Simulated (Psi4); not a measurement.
**SiHClOF (SMILES O[Si](F)Cl) at UPBE/6-31G(d) (spherical functions, sweep point 4)**

Aim: the vertical ionisation energy of SiHClOF at UPBE/6-31G* (spherical functions, sweep point 4), from 2 runs. 

Program for the calculation: Psi4 1.11.

**1. The molecule**

The species is SiHClOF (5 atoms), meant as a doublet with charge 0. As SMILES, `O[Si](F)Cl`. The shape is that of a PBE0-D4/def2-TZVP optimisation. This is one conformer, not always the lowest.

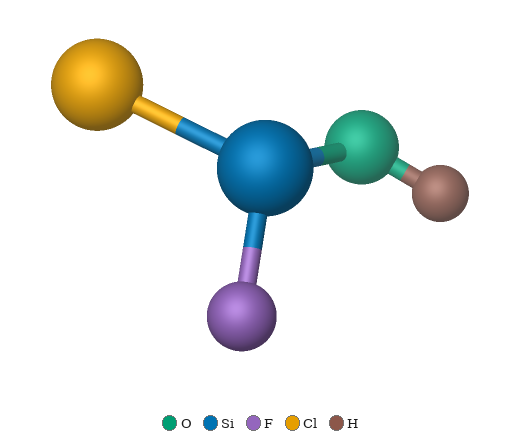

The structure, seen from a chosen angle (oxygen teal, silicon blue, fluorine purple, chlorine amber, hydrogen brown).

**2. A single-point energy at UPBE/6-31G(d) (spherical functions, sweep point 4)**

Contents of input.dat:

```
memory 1600 mb

molecule system {
  0 2
  O     -0.00661404     2.15674443    -0.02551130
  Si     0.14796556    -0.80634614     0.80445641
  F      1.85098674    -2.32833156    -1.16558307
  Cl    -3.44893915    -2.18773593     0.66745127
  H      1.55070926     3.02658536    -0.35867002
  units bohr
  symmetry c1
}

set {
  basis 6-31G*
  reference uks
  puream true
  scf_type pk
  dft_radial_points 99
  dft_spherical_points 590
  maxiter 150
}

e = energy("pbe")
```

The run is started by

```
$ psi4 -n 1 input.dat output.dat
```

output.dat:

```text
[...]
  Running in c1 symmetry.
[...]
  Nuclear repulsion =  217.611250544756160
[...]
  Multiplicity = 2
[...]
  Nalpha       = 25
  Nbeta        = 24
[...]
    Number of basis functions: 66
[...]
   @UKS iter   1:  -924.67240147825021   -2.24808e-02   1.17458e-02 DIIS/ADIIS
[...]
   @UKS iter  10:  -924.90095312751896   -1.54448e-08   3.67484e-07 DIIS
[...]
   @S^2 Observed:                7.512892785E-01
[...]
    Orbital Energies [Eh]
    ---------------------
    Alpha Occupied:
       1A   -100.661795     2A    -65.498563     3A    -24.276559
       4A    -18.802392     5A     -9.179104     6A     -7.001983
       7A     -6.994258     8A     -6.993878     9A     -5.134616
      10A     -3.547120    11A     -3.546200    12A     -3.545317
      13A     -1.095161    14A     -0.953228    15A     -0.766623
      16A     -0.535611    17A     -0.465153    18A     -0.405780
      19A     -0.391850    20A     -0.376832    21A     -0.347857
      22A     -0.319661    23A     -0.300201    24A     -0.296163
      25A     -0.197699
    Alpha Virtual:
[...]
  @UKS Final Energy:  -924.90095312751896
   => Energetics <=
    Nuclear Repulsion Energy =            217.6112505447561603
    One-Electron Energy =               -1713.6741575048615687
    Two-Electron Energy =                 639.3706529336313906
    DFT Exchange-Correlation Energy =     -68.2086991010448287
    Empirical Dispersion Energy =           0.0000000000000000
    VV10 Nonlocal Energy =                  0.0000000000000000
    Total Energy =                       -924.9009531275189602
[...]
 Multipole Moments:
 ------------------------------------------------------------------------------------
     Multipole            Electronic (a.u.)      Nuclear  (a.u.)        Total (a.u.)
 ------------------------------------------------------------------------------------
 L = 1.  Multiply by 2.5417464519 to convert [e a0] to [Debye]
 Dipole X            :         -0.3649145            1.1356705            0.7707560
 Dipole Y            :         -2.6369527            3.2137269            0.5767742
 Dipole Z            :         -0.0963687            0.1995461            0.1031774
 Magnitude           :                                                    0.9681833
[...]
```

Wall time 7.5 s (1 thread of Intel Xeon 6975P-C (Granite Rapids), shared host); peak memory 0.68 GiB.

**3. The singlet cation, same level**

Contents of calc.inp:

```
memory 1.6 GB

molecule {
  1 1
  O     -0.00661404     2.15674443    -0.02551130
  Si     0.14796556    -0.80634614     0.80445641
  F      1.85098674    -2.32833156    -1.16558307
  Cl    -3.44893915    -2.18773593     0.66745127
  H      1.55070926     3.02658536    -0.35867002
  units au
  symmetry c1
}

set puream true
set scf_type pk
set dft_radial_points 99
set dft_spherical_points 590

E, wfn = energy("pbe/6-31G*", return_wfn=True)
print_variables()
```

The run is started by

```
$ psi4 calc.inp calc.out -n 1
```

calc.out:

```text
[...]
  Running in c1 symmetry.
[...]
  Nuclear repulsion =  217.611250544756160
[...]
  Multiplicity = 1
[...]
  Nalpha       = 24
  Nbeta        = 24
[...]
    Number of basis functions: 66
[...]
   @RKS iter   1:  -924.35968244987976    2.90238e-01   1.10254e-02 ADIIS/DIIS
[...]
   @RKS iter  11:  -924.57537555988347   -2.17392e-09   2.22724e-07 DIIS
[...]
    Orbital Energies [Eh]
    ---------------------
    Doubly Occupied:
       1A   -100.921558     2A    -65.813264     3A    -24.539123
       4A    -19.070255     5A     -9.436032     6A     -7.261562
       7A     -7.250587     8A     -7.249167     9A     -5.443022
      10A     -3.857807    11A     -3.853656    12A     -3.852399
      13A     -1.348053    14A     -1.207354    15A     -1.012156
      16A     -0.786128    17A     -0.714522    18A     -0.652390
      19A     -0.639521    20A     -0.623807    21A     -0.597158
      22A     -0.565943    23A     -0.537108    24A     -0.531085
[...]
  @RKS Final Energy:  -924.57537555988347
   => Energetics <=
    Nuclear Repulsion Energy =            217.6112505447561603
    One-Electron Energy =               -1700.7349296001259518
    Two-Electron Energy =                 626.3750349864753844
    DFT Exchange-Correlation Energy =     -67.8267314909889762
    Empirical Dispersion Energy =           0.0000000000000000
    VV10 Nonlocal Energy =                  0.0000000000000000
    Total Energy =                       -924.5753755598834687
[...]
 Multipole Moments:
 ------------------------------------------------------------------------------------
     Multipole            Electronic (a.u.)      Nuclear  (a.u.)        Total (a.u.)
 ------------------------------------------------------------------------------------
 L = 1.  Multiply by 2.5417464519 to convert [e a0] to [Debye]
 Dipole X            :          0.0199153            1.1356705            1.1555858
 Dipole Y            :         -2.4484613            3.2137269            0.7652656
 Dipole Z            :          0.6071807            0.1995461            0.8067267
 Magnitude           :                                                    1.6036889
[...]
```

Wall time 6 s (1 thread of Intel Xeon 6975P-C (Granite Rapids), shared host); peak memory 0.68 GiB.

**4. Results**

At UPBE/6-31G* (spherical functions, sweep point 4):

| quantity | value |
| --- | --- |
| doublet SiHClOF: total energy | -924.90095 Eh |
| doublet SiHClOF: dipole moment | 2.46 D |
| doublet SiHClOF: HOMO energy (highest over α and β) | -5.38 eV |
| doublet SiHClOF: LUMO energy (lowest over α and β) | -3.68 eV |
| doublet SiHClOF: ⟨S²⟩ | 0.751 |
| singlet cation: total energy | -924.57538 Eh |
| singlet cation: HOMO energy | -14.45 eV |
| singlet cation: LUMO energy | -12.17 eV |
| singlet cation: HOMO–LUMO gap | 2.28 eV |
| vertical ionisation energy (to the singlet cation) | 8.859 eV |

**Reading.** Removing an electron at fixed nuclei costs 8.86 eV (855 kJ/mol). Only the singlet of the ionised species was computed; a triplet could lie lower.
